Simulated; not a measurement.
**CuH4NO: molecular dynamics**

Aim: follow the molecule's vibrations and see whether its bonds hold. The start is relaxed first. Runs: 150 steps of 0.25 fs under a Nosé-Hoover thermostat at 300 K; 150 steps of 0.5 fs at constant energy, with velocities drawn for 500 K. SMILES of the start: [NH2][Cu-][OH2+].

All numbers below are computed with an electronic-structure code (RKS PBE0-D4/def2-SVP).

**1. The starting structure**

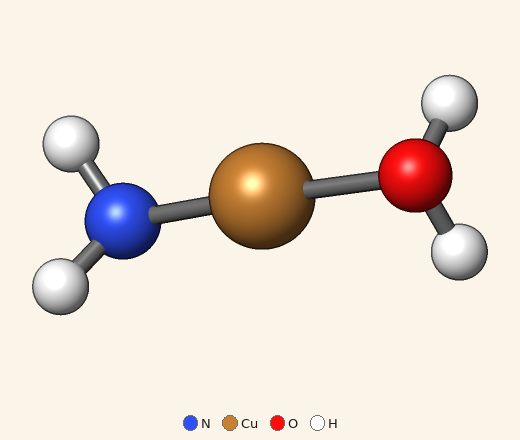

The starting structure, seen from a chosen angle (nitrogen blue, copper orange, oxygen red, hydrogen white).

As a file:

```xyz
7

N    -1.0944    1.1989   -0.5505
Cu   -0.0009   -0.0207    0.1212
O     1.1491   -1.3644    0.7000
H    -0.7847    2.1608   -0.5415
H    -2.0458    1.2041   -0.2102
H     0.7999   -2.1158    0.1924
H     1.9768   -1.0630    0.2885
```

**2. Relaxing the start**

input.yaml

```yaml
crystal:
  periodic: [false, false, false]
  atoms:
    - { symbol: "N", position_ang: [-1.09438, 1.19887, -0.55048] }
    - { symbol: Cu, position_ang: [-0.00088, -0.02065, 0.12123] }
    - { symbol: O, position_ang: [1.14907, -1.36436, 0.69997] }
    - { symbol: H, position_ang: [-0.78468, 2.16084, -0.54155] }
    - { symbol: H, position_ang: [-2.04584, 1.20408, -0.21016] }
    - { symbol: H, position_ang: [0.79987, -2.11583, 0.19244] }
    - { symbol: H, position_ang: [1.97684, -1.06295, 0.28853] }
basis:
  gaussian: { orbitals: def2-SVP }
hamiltonian:
  xc: pbe0
  dispersion: d4
relax:
  f_tol: 0.02
  max_steps: 40
```

Started as:

```bash
$ dft run input.yaml --threads 1 --pin off --max-ram 2048MiB --backend cpu --events-out ev --progress --plain --runs-dir out
```

Standard output:

```text
Warning: RAYON_NUM_THREADS=1 ignored (pool sized by the plan → 1); use --threads N
The last accepted step is kept in <dir> (removed where the run ends without a failure and the disk answers)
Engine: dft, x86_64-unknown-linux-gnu
Functional definition: PBE0
  parameter a = 0.25
  parameter kappa = 0.804
  parameter beta = 0.06672455060314922
  exchange = (1 - a)*pbe_x(kappa = kappa, mu = beta*pi^2/3) + a*exact_x
  correlation = pbe_c(beta = beta)
899 factors; integrals over basis functions are off by at most 5.1e-4 eV
mean field evaluation 1: about -48211.9493 eV, gradient 7.6e1 eV
mean field evaluation 2: about -48140.0580 eV, gradient 2.1e2 eV
mean field evaluation 4: about -48222.6996 eV, gradient 1.3e1 eV
mean field evaluation 8: about -48222.9882 eV, gradient 7.1e-1 eV
mean field evaluation 16: about -48223.0694 eV, gradient 4.4e-5 eV
mean field -48223.06937123 eV, -1772.1651126224 hartree, gradient 4.5e-5 eV, S^2 0.000000; 0 other end points of the search recorded, 0 dependent functions left out
the calculation of the forces begins
reference -48223.06941315 eV, -1772.1651141628 hartree; 24, 24 occupied and 55, 55 virtual orbitals, 899 factors
relax step   1: F+E_penalty+E_count = -48223.13966313 eV  Δ(F+E_penalty+E_count) = +0.000e0 eV  max|allowed force component| = 6.682e-1 eV/Å  Δτ_max = 0.0000 Å  (29 SCF iters, accepted)
these checks for a lower state are left out or cut short: starts, cluster_reference, orbital_swaps, neighbouring_geometries, increment
899 factors; integrals over basis functions are off by at most 5.2e-4 eV
mean field -48223.16018657 eV, -1772.1684500243 hartree, gradient 7.9e-6 eV, S^2 0.000000; 0 other end points of the search recorded, 0 dependent functions left out
the calculation of the forces begins
reference -48223.16022830 eV, -1772.1684515581 hartree; 24, 24 occupied and 55, 55 virtual orbitals, 899 factors
relax step   2: F+E_penalty+E_count = -48223.22981139 eV  Δ(F+E_penalty+E_count) = -9.015e-2 eV  max|allowed force component| = 4.290e-1 eV/Å  Δτ_max = 0.0740 Å  (34 SCF iters, accepted)
these checks for a lower state are left out or cut short: starts, cluster_reference, orbital_swaps, neighbouring_geometries, increment
899 factors; integrals over basis functions are off by at most 5.8e-4 eV
mean field evaluation 32: about -48223.2056 eV, gradient 1.1e-5 eV
mean field -48223.20557161 eV, -1772.1701178939 hartree, gradient 1.1e-5 eV, S^2 0.000000; 0 other end points of the search recorded, 0 dependent functions left out
the calculation of the forces begins
reference -48223.20561268 eV, -1772.1701194032 hartree; 24, 24 occupied and 55, 55 virtual orbitals, 899 factors
relax step   3: F+E_penalty+E_count = -48223.27396552 eV  Δ(F+E_penalty+E_count) = -4.415e-2 eV  max|allowed force component| = 1.074e0 eV/Å  Δτ_max = 0.1902 Å  (33 SCF iters, accepted)
these checks for a lower state are left out or cut short: starts, cluster_reference, orbital_swaps, neighbouring_geometries, increment
899 factors; integrals over basis functions are off by at most 5.0e-4 eV
mean field -48223.24669875 eV, -1772.1716292885 hartree, gradient 7.4e-6 eV, S^2 0.000000; 0 other end points of the search recorded, 0 dependent functions left out
the calculation of the forces begins
reference -48223.24673999 eV, -1772.1716308038 hartree; 24, 24 occupied and 55, 55 virtual orbitals, 899 factors
relax step   4: F+E_penalty+E_count = -48223.31478836 eV  Δ(F+E_penalty+E_count) = -4.082e-2 eV  max|allowed force component| = 1.960e-1 eV/Å  Δτ_max = 0.0803 Å  (34 SCF iters, accepted)
these checks for a lower state are left out or cut short: starts, cluster_reference, orbital_swaps, neighbouring_geometries, increment
899 factors; integrals over basis functions are off by at most 5.0e-4 eV
mean field -48223.24868029 eV, -1772.1717021088 hartree, gradient 7.0e-6 eV, S^2 0.000000; 0 other end points of the search recorded, 0 dependent functions left out
the calculation of the forces begins
reference -48223.24872144 eV, -1772.1717036209 hartree; 24, 24 occupied and 55, 55 virtual orbitals, 899 factors
relax step   5: F+E_penalty+E_count = -48223.31699834 eV  Δ(F+E_penalty+E_count) = -2.210e-3 eV  max|allowed force component| = 1.181e-1 eV/Å  Δτ_max = 0.0495 Å  (34 SCF iters, accepted)
these checks for a lower state are left out or cut short: starts, cluster_reference, orbital_swaps, neighbouring_geometries, increment
899 factors; integrals over basis functions are off by at most 4.7e-4 eV
mean field -48223.25189502 eV, -1772.1718202478 hartree, gradient 6.9e-6 eV, S^2 0.000000; 0 other end points of the search recorded, 0 dependent functions left out
the calculation of the forces begins
reference -48223.25193617 eV, -1772.1718217603 hartree; 24, 24 occupied and 55, 55 virtual orbitals, 899 factors
relax step   6: F+E_penalty+E_count = -48223.32013984 eV  Δ(F+E_penalty+E_count) = -3.141e-3 eV  max|allowed force component| = 2.446e-2 eV/Å  Δτ_max = 0.0668 Å  (34 SCF iters, accepted)
these checks for a lower state are left out or cut short: starts, cluster_reference, orbital_swaps, neighbouring_geometries, increment
899 factors; integrals over basis functions are off by at most 4.1e-4 eV
mean field -48223.23838956 eV, -1772.1713239315 hartree, gradient 9.0e-6 eV, S^2 0.000000; 0 other end points of the search recorded, 0 dependent functions left out
the calculation of the forces begins
reference -48223.23843069 eV, -1772.1713254428 hartree; 24, 24 occupied and 55, 55 virtual orbitals, 899 factors
relax step   7: F+E_penalty+E_count = -48223.30662004 eV  Δ(F+E_penalty+E_count) = +1.352e-2 eV  max|allowed force component| = 5.504e-1 eV/Å  Δτ_max = 0.1353 Å  (33 SCF iters, rejected (line search))
these checks for a lower state are left out or cut short: starts, cluster_reference, orbital_swaps, neighbouring_geometries, increment
899 factors; integrals over basis functions are off by at most 4.4e-4 eV
mean field evaluation 64: about -48223.2528 eV, gradient 4.6e-4 eV
mean field -48223.25280022 eV, -1772.1718535133 hartree, gradient 7.6e-6 eV, S^2 0.000000; 0 other end points of the search recorded, 0 dependent functions left out
the calculation of the forces begins
reference -48223.25284139 eV, -1772.1718550263 hartree; 24, 24 occupied and 55, 55 virtual orbitals, 899 factors
relax step   8: F+E_penalty+E_count = -48223.32105994 eV  Δ(F+E_penalty+E_count) = -9.201e-4 eV  max|allowed force component| = 8.881e-3 eV/Å  Δτ_max = 0.0474 Å  (34 SCF iters, accepted)
these checks for a lower state are left out or cut short: starts, cluster_reference, orbital_swaps, neighbouring_geometries, increment
899 factors; integrals over basis functions are off by at most 3.9e-4 eV
mean field -48223.24987075 eV, -1772.1717458572 hartree, gradient 7.2e-6 eV, S^2 0.000000; 0 other end points of the search recorded, 0 dependent functions left out
the calculation of the forces begins
reference -48223.24991190 eV, -1772.1717473696 hartree; 24, 24 occupied and 55, 55 virtual orbitals, 899 factors
relax step   9: F+E_penalty+E_count = -48223.31813991 eV  Δ(F+E_penalty+E_count) = +2.920e-3 eV  max|allowed force component| = 2.999e-1 eV/Å  Δτ_max = 0.0978 Å  (33 SCF iters, rejected (line search))
these checks for a lower state are left out or cut short: starts, cluster_reference, orbital_swaps, neighbouring_geometries, increment
899 factors; integrals over basis functions are off by at most 4.2e-4 eV
mean field -48223.25328462 eV, -1772.1718713149 hartree, gradient 7.9e-6 eV, S^2 0.000000; 0 other end points of the search recorded, 0 dependent functions left out
the calculation of the forces begins
reference -48223.25332579 eV, -1772.1718728277 hartree; 24, 24 occupied and 55, 55 virtual orbitals, 899 factors
relax step  10: F+E_penalty+E_count = -48223.32153952 eV  Δ(F+E_penalty+E_count) = -4.796e-4 eV  max|allowed force component| = 5.200e-2 eV/Å  Δτ_max = 0.0402 Å  (35 SCF iters, accepted)
these checks for a lower state are left out or cut short: starts, cluster_reference, orbital_swaps, neighbouring_geometries, increment
899 factors; integrals over basis functions are off by at most 4.0e-4 eV
mean field -48223.25346060 eV, -1772.1718777818 hartree, gradient 7.9e-6 eV, S^2 0.000000; 0 other end points of the search recorded, 0 dependent functions left out
the calculation of the forces begins
reference -48223.25350176 eV, -1772.1718792946 hartree; 24, 24 occupied and 55, 55 virtual orbitals, 899 factors
relax step  11: F+E_penalty+E_count = -48223.32170970 eV  Δ(F+E_penalty+E_count) = -1.702e-4 eV  max|allowed force component| = 6.684e-2 eV/Å  Δτ_max = 0.0394 Å  (34 SCF iters, accepted)
these checks for a lower state are left out or cut short: starts, cluster_reference, orbital_swaps, neighbouring_geometries, increment
899 factors; integrals over basis functions are off by at most 4.0e-4 eV
mean field -48223.25374029 eV, -1772.1718880604 hartree, gradient 8.1e-6 eV, S^2 0.000000; 0 other end points of the search recorded, 0 dependent functions left out
the calculation of the forces begins
reference -48223.25378147 eV, -1772.1718895734 hartree; 24, 24 occupied and 55, 55 virtual orbitals, 899 factors
relax step  12: F+E_penalty+E_count = -48223.32199251 eV  Δ(F+E_penalty+E_count) = -2.828e-4 eV  max|allowed force component| = 2.058e-2 eV/Å  Δτ_max = 0.0089 Å  (36 SCF iters, accepted)
these checks for a lower state are left out or cut short: starts, cluster_reference, orbital_swaps, neighbouring_geometries, increment
899 factors; integrals over basis functions are off by at most 3.9e-4 eV
mean field evaluation 96: about -48223.1807 eV, gradient 9.6e-1 eV
mean field -48223.25383306 eV, -1772.1718914695 hartree, gradient 8.0e-6 eV, S^2 0.000000; 0 other end points of the search recorded, 0 dependent functions left out
the calculation of the forces begins
reference -48223.25387423 eV, -1772.1718929825 hartree; 24, 24 occupied and 55, 55 virtual orbitals, 899 factors
relax step  13: F+E_penalty+E_count = -48223.32208396 eV  Δ(F+E_penalty+E_count) = -9.145e-5 eV  max|allowed force component| = 7.921e-3 eV/Å  Δτ_max = 0.0133 Å  (36 SCF iters, accepted)
899 factors; integrals over basis functions are off by at most 3.9e-4 eV
mean field -48223.25383306 eV, -1772.1718914695 hartree, gradient 8.0e-6 eV, S^2 0.000000; 1 other end points of the search recorded, 0 dependent functions left out
the calculation of the forces begins
reference -48223.25387423 eV, -1772.1718929825 hartree; 24, 24 occupied and 55, 55 virtual orbitals, 899 factors
Total energy: -48223.32212513 eV, -1772.1744011568 hartree
Atom 0 at    -1.325864     1.202601    -0.595162 Å, force     0.007921    -0.000763     0.007738 eV/Å
Atom 1 at    -0.147966    -0.027315     0.035003 Å, force    -0.004037     0.001272    -0.001965 eV/Å
Atom 2 at     1.069321    -1.466686     0.584811 Å, force     0.002258     0.005111    -0.004622 eV/Å
Atom 3 at    -0.820373     2.044049    -0.887511 Å, force    -0.003626    -0.001524    -0.001643 eV/Å
Atom 4 at    -1.913150     1.533278     0.176280 Å, force    -0.000164     0.000057    -0.002834 eV/Å
Atom 5 at     1.180497    -2.142398    -0.096878 Å, force     0.001332    -0.000926     0.002224 eV/Å
Atom 6 at     1.957535    -1.143529     0.783437 Å, force    -0.003684    -0.003227     0.001101 eV/Å
Dipole moment:     1.067696    -0.675931     0.299254 e Å
```

It took 40 s on 1 thread of Intel Xeon Platinum 8375C at 2.90GHz (Ice Lake), shared host; peak memory 0.18 GiB.

Step by step:

```tsv
step	energy from step 1 (eV)	largest force component (eV/Å)
1	0.0000	0.6682
2	-0.0901	0.4290
3	-0.1343	1.0745
4	-0.1751	0.1960
5	-0.1773	0.1181
6	-0.1805	0.0245
7x	-0.1670	0.5504
8	-0.1814	0.0089
9x	-0.1785	0.2999
10	-0.1819	0.0520
11	-0.1820	0.0668
12	-0.1823	0.0206
13	-0.1824	0.0079
```

Step 1 is the start. 2 steps were tried and not accepted (marked x).

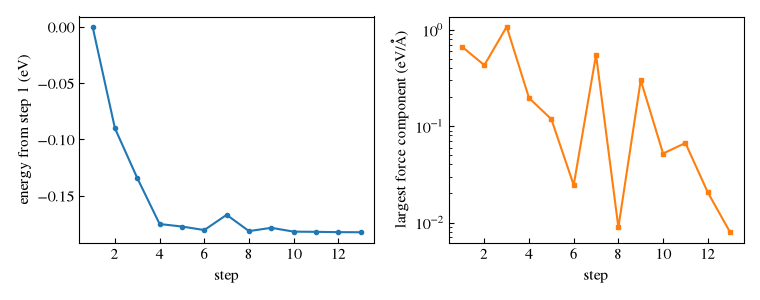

How energy and force went from step to step.

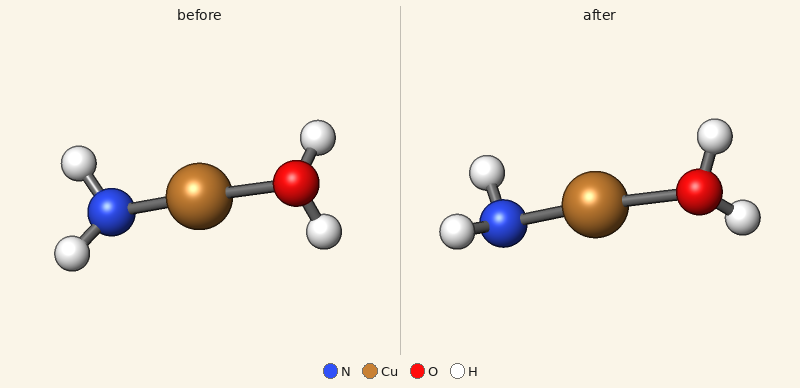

The structure before (left) and after (right), drawn at the same scale.

After: Bond lengths: N1–Cu2 1.816 Å, Cu2–O3 1.964 Å, N1–H4 1.024 Å, N1–H5 1.024 Å, O3–H6 0.966 Å, O3–H7 0.966 Å. Angles: N1–Cu2–O3 174.7°, Cu2–N1–H4 109.6°, Cu2–N1–H5 109.2°, H4–N1–H5 103.5°, Cu2–O3–H6 112.7°, Cu2–O3–H7 112.5°, H6–O3–H7 105.9°.

**3. Run 1**

150 steps of 0.25 fs under a Nosé-Hoover thermostat at 300 K, from the relaxed start.

input.yaml

```yaml
crystal:
  periodic: [false, false, false]
  atoms:
    - { symbol: "N", position_ang: [-1.325864, 1.202601, -0.595162] }
    - { symbol: Cu, position_ang: [-0.147966, -0.027315, 0.035003] }
    - { symbol: O, position_ang: [1.069321, -1.466686, 0.584811] }
    - { symbol: H, position_ang: [-0.820373, 2.044049, -0.887511] }
    - { symbol: H, position_ang: [-1.91315, 1.533278, 0.17628] }
    - { symbol: H, position_ang: [1.180497, -2.142398, -0.096878] }
    - { symbol: H, position_ang: [1.957535, -1.143529, 0.783437] }
basis:
  gaussian: { orbitals: def2-SVP }
hamiltonian:
  xc: pbe0
  dispersion: d4
md:
  timestep: 0.25
  n_steps: 150
  ensemble: nvt_nose_hoover
  temperature: 300.0
  initial_velocities: maxwell_boltzmann
  seed: 713470
```

Started as:

```bash
$ dft run input.yaml --threads 1 --pin off --max-ram 2048MiB --backend cpu --events-out ev --progress --plain --runs-dir out
```

Standard output, shortened:

```text
Warning: RAYON_NUM_THREADS=1 ignored (pool sized by the plan → 1); use --threads N
[...]
[... 1 set-up line as earlier in the session ...]
[...]
899 factors; integrals over basis functions are off by at most 3.9e-4 eV
[...]
mean field -48223.25383884 eV, -1772.1718916819 hartree, gradient 3.3e-5 eV, S^2 0.000000; 0 other end points of the search recorded, 0 dependent functions left out
[...]
reference -48223.25388001 eV, -1772.1718931948 hartree; 24, 24 occupied and 55, 55 virtual orbitals, 899 factors
md step     0: t =     0.00 fs  T =   300.0 K  F+E_penalty+E_count = -48223.32208974 eV  E_kin = 0.193890 eV  conserved = -48223.12819974 eV  (29 SCF iters)
[...]
md step    19: t =     4.75 fs  T =   218.5 K  F+E_penalty+E_count = -48223.26936076 eV  E_kin = 0.141243 eV  conserved = -48223.12814455 eV  (29 SCF iters)
[...]
md step    38: t =     9.50 fs  T =   184.5 K  F+E_penalty+E_count = -48223.24719476 eV  E_kin = 0.119225 eV  conserved = -48223.12816190 eV  (29 SCF iters)
[...]
md step    57: t =    14.25 fs  T =   105.7 K  F+E_penalty+E_count = -48223.19593056 eV  E_kin = 0.068300 eV  conserved = -48223.12811891 eV  (27 SCF iters)
[...]
md step    74: t =    18.50 fs  T =   121.9 K  F+E_penalty+E_count = -48223.20610173 eV  E_kin = 0.078810 eV  conserved = -48223.12812669 eV  (26 SCF iters)
md step    75: t =    18.75 fs  T =   125.6 K  F+E_penalty+E_count = -48223.20845248 eV  E_kin = 0.081194 eV  conserved = -48223.12812340 eV  (27 SCF iters)
```

**4. The log goes on: dynamics from the start**

Output, continued, shortened:

```text
md step    76: t =    19.00 fs  T =   129.8 K  F+E_penalty+E_count = -48223.21111477 eV  E_kin = 0.083889 eV  conserved = -48223.12812271 eV  (27 SCF iters)
[...]
md step    94: t =    23.50 fs  T =   176.3 K  F+E_penalty+E_count = -48223.24032908 eV  E_kin = 0.113958 eV  conserved = -48223.12812691 eV  (27 SCF iters)
[...]
md step   112: t =    28.00 fs  T =   194.9 K  F+E_penalty+E_count = -48223.25117962 eV  E_kin = 0.125981 eV  conserved = -48223.12811543 eV  (27 SCF iters)
[...]
md step   130: t =    32.50 fs  T =   229.4 K  F+E_penalty+E_count = -48223.27186339 eV  E_kin = 0.148274 eV  conserved = -48223.12813810 eV  (27 SCF iters)
[...]
md step   148: t =    37.00 fs  T =   163.6 K  F+E_penalty+E_count = -48223.22771122 eV  E_kin = 0.105745 eV  conserved = -48223.12810881 eV  (27 SCF iters)
[...]
md step   149: t =    37.25 fs  T =   163.5 K  F+E_penalty+E_count = -48223.22758462 eV  E_kin = 0.105687 eV  conserved = -48223.12811853 eV  (27 SCF iters)
[...]
md step   150: t =    37.50 fs  T =   164.0 K  F+E_penalty+E_count = -48223.22784757 eV  E_kin = 0.106018 eV  conserved = -48223.12812942 eV  (30 SCF iters)
Total energy: -48223.22788836 eV, -1772.1709380195 hartree
Atom 0 at    -1.399187     1.241120    -0.468273 Å, force     0.471136    -0.078314     0.159167 eV/Å
Atom 1 at    -0.126154    -0.044600    -0.026036 Å, force    -0.523058     0.686513     0.219521 eV/Å
Atom 2 at     1.035890    -1.448258     0.670081 Å, force    -0.083279     0.229180     0.447932 eV/Å
Atom 3 at    -0.939234     2.021032    -0.950435 Å, force     0.121181    -0.152372    -0.314231 eV/Å
Atom 4 at    -1.617617     1.721330     0.414135 Å, force    -0.153100    -0.256241     0.145995 eV/Å
Atom 5 at     1.389423    -1.962830    -0.056636 Å, force     0.458321    -0.275424    -0.087953 eV/Å
Atom 6 at     1.746353    -1.226222     1.299629 Å, force    -0.291200    -0.153342    -0.570430 eV/Å
Dipole moment:     1.216151    -0.675155     0.393422 e Å
```

It took 6.7 min on 1 thread of Intel Xeon Platinum 8375C at 2.90GHz (Ice Lake), shared host; peak memory 0.18 GiB.

**5. Frames and traces**

One step in 8; energies are changes from step 0:

```tsv
time (fs)	T (K)	potential energy change (meV/atom)	conserved energy change (meV/atom)
0.0	300	0.0	0.00
2.0	269	2.8	0.01
4.0	233	6.2	0.01
6.0	197	9.5	0.01
8.0	195	9.7	0.01
10.0	176	11.4	0.01
12.0	150	13.9	0.01
14.0	111	17.5	0.01
16.0	93	19.2	0.01
18.0	116	17.1	0.01
20.0	151	14.0	0.01
22.0	178	11.5	0.00
24.0	177	11.6	0.01
26.0	185	10.9	0.01
28.0	195	10.1	0.01
30.0	231	6.9	0.00
32.0	232	6.9	0.01
34.0	217	8.4	0.00
36.0	174	12.5	0.01
37.5	164	13.5	0.01
```

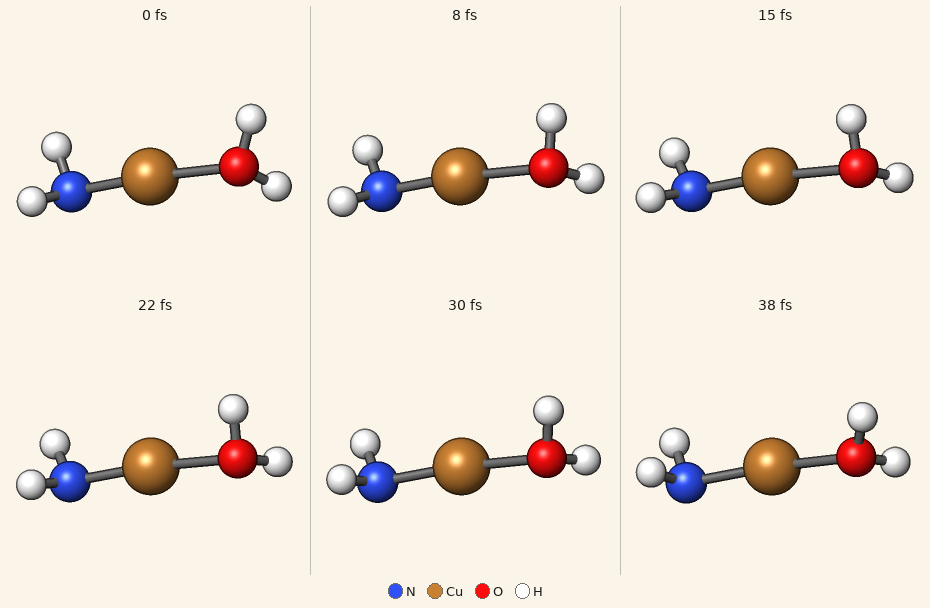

The system at six times, viewed from a chosen angle. Sticks join atoms within a bonding distance in each frame.

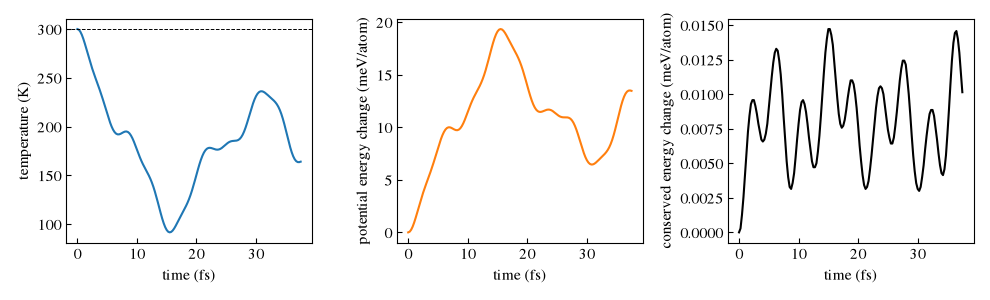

Traces against time; each panel has its own scale. The dashed line is the set temperature.

[end of part 1 of 2]
